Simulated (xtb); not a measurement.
# C3H5OP (SMILES COCC#P) at 4 levels

We compute a comparison of 4 runs (GFN-FF, GFN2-xTB, GFN0-xTB, GFN1-xTB) of C3H5OP. 

The calculation is run with xtb 6.7.1.

2 further runs of the same task are left out: 1 that didn't finish, 1 set aside as unsound or not needed.

## 1. Starting point

The species is C3H5OP (10 atoms), meant as a singlet with charge 0. As SMILES, `COCC#P`. Geometry: relaxed at GFN2-xTB. This is one conformer, not always the lowest.

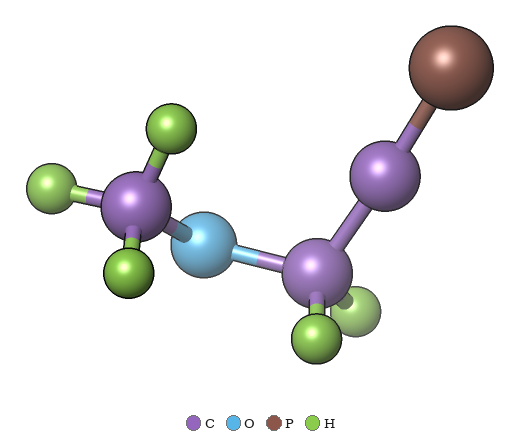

Viewed from a chosen angle; carbon purple, oxygen blue, phosphorus brown, hydrogen green.

## 2. Energy and forces at GFN-FF (run 1)

xcontrol reads:

```
$chrg 0
$spin 0
$end
```

geom.xyz reads:

```xyz
10

C     -0.72961    -1.11774     0.36063
O      0.61928    -0.81611     0.10847
C      0.90544     0.56839     0.13635
C      0.28287     1.31527    -0.94006
P     -0.43333     2.04484    -2.10754
H     -1.03563    -0.76354     1.35379
H     -0.81319    -2.20183     0.32055
H     -1.39040    -0.67197    -0.39246
H      0.59760     1.00272     1.10567
H      1.99698     0.63997     0.05459
```

Launch:

```bash
$ xtb geom.xyz --grad -I xcontrol --gff --parallel 1 > xtb.out
```

The program printed:

```text
* xtb version 6.7.1
[...]
         ::                     SUMMARY                     ::
         :::::::::::::::::::::::::::::::::::::::::::::::::::::
         :: total energy              -1.419235781489 Eh    ::
         :: gradient norm              0.104057108565 Eh/a0 ::
         ::.................................................::
         :: bond energy               -1.448603019411 Eh    ::
         :: angle energy               0.003530783372 Eh    ::
         :: torsion energy             0.000056294804 Eh    ::
         :: repulsion energy           0.076740870187 Eh    ::
         :: electrostat energy        -0.046032532231 Eh    ::
         :: dispersion energy         -0.004723375959 Eh    ::
         :: HB energy                  0.000000000000 Eh    ::
         :: XB energy                  0.000000000000 Eh    ::
         :: bonded atm energy         -0.000204802251 Eh    ::
         :: external energy            0.000000000000 Eh    ::
         :: add. restraining           0.000000000000 Eh    ::
         :: total charge               0.000000000000 e     ::
[...]
molecular dipole:
                 x           y           z       tot (Debye)
 q only:       -0.455       0.405       0.093       1.567
           -------------------------------------------------
          | TOTAL ENERGY               -1.419235781489 Eh   |
          | GRADIENT NORM               0.104057108565 Eh/α |
           -------------------------------------------------
########################################################################
[WARNING] Runtime exception occurred
-1- gfnff_setup: Could not read topology file.
########################################################################
[...]
```

Standard error:

```text
normal termination of xtb
```

Wall time 0.013 s (1 thread of Arm Neoverse V1, shared host).

## 3. Energy and forces at GFN2-xTB (run 2)

coord reads:

```
$coord
     -1.378763077788     -2.112222478539      0.681491932324  c
      1.170269594458     -1.542224387568      0.204978592738  o
      1.711033622281      1.074101431976      0.257664157093  c
      0.534546828873      2.485500079937     -1.776455940716  c
     -0.818875021584      3.864187568680     -3.982673396694  p
     -1.957057066446     -1.442881485197      2.558292330257  h
     -1.536706387284     -4.160855672985      0.605751709249  h
     -2.627475203680     -1.269839263965     -0.741641914871  h
      1.129300332076      1.894866179685      2.089413484215  h
      3.773745276355      1.209368027977      0.103160149143  h
$end
```

Launch:

```bash
$ xtb coord --grad --json -P 1 | tee out.txt
```

The program printed:

```text
* xtb version 6.7.1
[...]
          :  # basis functions                  31          :
[...]
          :  # electrons                        28          :
[...]
          :  Hamiltonian                  GFN2-xTB          :
[...]
          :  net charge                          0          :
          :  unpaired electrons                  0          :
[...]
   *** convergence criteria satisfied after 11 iterations ***
[...]
         ::                     SUMMARY                     ::
         :::::::::::::::::::::::::::::::::::::::::::::::::::::
         :: total energy             -15.474609184392 Eh    ::
         :: gradient norm              0.000488014811 Eh/a0 ::
         :: HOMO-LUMO gap              3.673243939242 eV    ::
         ::.................................................::
         :: SCC energy               -15.662311298041 Eh    ::
         :: -> isotropic ES            0.017532543931 Eh    ::
         :: -> anisotropic ES          0.000804453771 Eh    ::
         :: -> anisotropic XC          0.003044463830 Eh    ::
         :: -> dispersion             -0.005903140402 Eh    ::
         :: repulsion energy           0.187702113649 Eh    ::
         :: add. restraining           0.000000000000 Eh    ::
         :: total charge               0.000000000000 e     ::
         :::::::::::::::::::::::::::::::::::::::::::::::::::::
[...]
        14        2.0000           -0.3936550             -10.7119 (HOMO)
        15                         -0.2586658              -7.0387 (LUMO)
[...]
     #   Z          covCN         q      C6AA      α(0)
     1   6          3.650     0.045    20.122     6.443
     2   8          1.701    -0.311    19.189     5.914
     3   6          3.712     0.098    19.093     6.244
     4   6          1.908    -0.067    32.928     9.267
     5  15          0.939     0.021   186.015    25.348
     6   1          0.923     0.026     2.650     2.546
     7   1          0.925     0.057     2.240     2.340
     8   1          0.924     0.031     2.569     2.507
     9   1          0.922     0.036     2.504     2.475
    10   1          0.924     0.065     2.138     2.287
[...]
molecular dipole:
                 x           y           z       tot (Debye)
 q only:       -0.245       0.237       0.188
   full:       -0.163       0.141       0.541       1.479
molecular quadrupole (traceless):
[...]
          | TOTAL ENERGY              -15.474609184392 Eh   |
          | GRADIENT NORM               0.000488014811 Eh/α |
          | HOMO-LUMO GAP               3.673243939242 eV   |
           -------------------------------------------------
[...]
```

Standard error:

```text
normal termination of xtb
```

Run time: 0.022 s. Hardware: 1 thread of Arm Neoverse V1, shared host.

Run 3 isn't shown in full; the table further down has it.

## 4. Energy and forces at GFN1-xTB (run 4)

mol.xyz reads:

```xyz
10
C3H5OP
C     -0.729610    -1.117740     0.360630
O      0.619280    -0.816110     0.108470
C      0.905440     0.568390     0.136350
C      0.282870     1.315270    -0.940060
P     -0.433330     2.044840    -2.107540
H     -1.035630    -0.763540     1.353790
H     -0.813190    -2.201830     0.320550
H     -1.390400    -0.671970    -0.392460
H      0.597600     1.002720     1.105670
H      1.996980     0.639970     0.054590
```

Launch:

```bash
$ xtb mol.xyz --gfn 1 --json -c 0 --uhf 0 --grad -P 1 | tee out.txt
```

The program printed:

```text
* xtb version 6.7.1
[...]
          :  # basis functions                  36          :
[...]
          :  # electrons                        28          :
[...]
          :  Hamiltonian                  GFN1-xTB          :
[...]
          :  net charge                          0          :
          :  unpaired electrons                  0          :
[...]
   *** convergence criteria satisfied after 12 iterations ***
[...]
         ::                     SUMMARY                     ::
         :::::::::::::::::::::::::::::::::::::::::::::::::::::
         :: total energy             -16.277599542190 Eh    ::
         :: gradient norm              0.023730575711 Eh/a0 ::
         :: HOMO-LUMO gap              3.938966359868 eV    ::
         ::.................................................::
         :: SCC energy               -16.454938180017 Eh    ::
         :: -> electrostatic           0.039696957768 Eh    ::
         :: repulsion energy           0.180763517140 Eh    ::
         :: dispersion energy         -0.003424879314 Eh    ::
         :: halogen bond corr.         0.000000000000 Eh    ::
         :: add. restraining           0.000000000000 Eh    ::
         :: total charge               0.000000000000 e     ::
         :::::::::::::::::::::::::::::::::::::::::::::::::::::
[...]
        14        2.0000           -0.4232823             -11.5181 (HOMO)
        15                         -0.2785279              -7.5791 (LUMO)
[...]
     #   Z sym  total        # sym  WBO       # sym  WBO       # sym  WBO
 ---------------------------------------------------------------------------
     1   6      3.922 --     7      0.983     6      0.980     8      0.979
                             2      0.956
     2   8      2.020 --     1      0.956     3      0.938
     3   6      3.929 --     4      1.037    10      0.950     9      0.949
                             2      0.938
     4   6      3.970 --     5      2.891     3      1.037
     5  15      3.027 --     4      2.891
     6   1      1.010 --     1      0.980
     7   1      1.017 --     1      0.983
     8   1      1.017 --     1      0.979
     9   1      1.013 --     3      0.949
    10   1      1.020 --     3      0.950
 ---------------------------------------------------------------------------
[...]
          | TOTAL ENERGY              -16.277599542190 Eh   |
          | GRADIENT NORM               0.023730575711 Eh/α |
          | HOMO-LUMO GAP               3.938966359868 eV   |
           -------------------------------------------------
[...]
```

Standard error:

```text
normal termination of xtb
```

Wall time 0.022 s (1 thread of Arm Neoverse V1, shared host).

## 5. The series

| run | level | energy (Eh) | dipole moment (D) | dispersion energy (kJ/mol) | largest force (eV/Å) | wall time |
| --- | --- | --- | --- | --- | --- | --- |
| 1 | GFN-FF | -1.419236 | 1.57 | -12.40 | 4.121 | 0.013 s |
| 2 | GFN2-xTB | -15.474609 | 1.48 | -15.50 | 0.015 | 0.022 s |
| 3 | GFN0-xTB | -14.718069 | 2.10 | -6.91 | 0.898 | 0.022 s |
| 4 | GFN1-xTB | -16.277600 | 2.28 | -8.99 | 0.855 | 0.022 s |

## 6. Results

| quantity | value |
| --- | --- |
| run 4: total energy | -16.27760 Eh |
| run 4: dipole moment | 2.28 D |
| run 4: HOMO energy | -11.52 eV |
| run 4: LUMO energy | -7.58 eV |
| run 4: HOMO–LUMO gap | 3.94 eV |
| run 4: dispersion energy | -8.99 kJ/mol |
| run 4: largest force on an atom | 0.855 eV/Å |

**Reading.** The dipole moment (its size) runs from 1.48 D (GFN2-xTB) to 2.28 D (GFN1-xTB). Over runs 2, 3, 4 the HOMO–LUMO gap runs from 3.04 eV (GFN0-xTB) to 3.94 eV (GFN1-xTB). Force-field and semi-empirical energies have zeros of their own, so their totals don't compare. All runs together took 0.079 s, the longest 0.022 s.
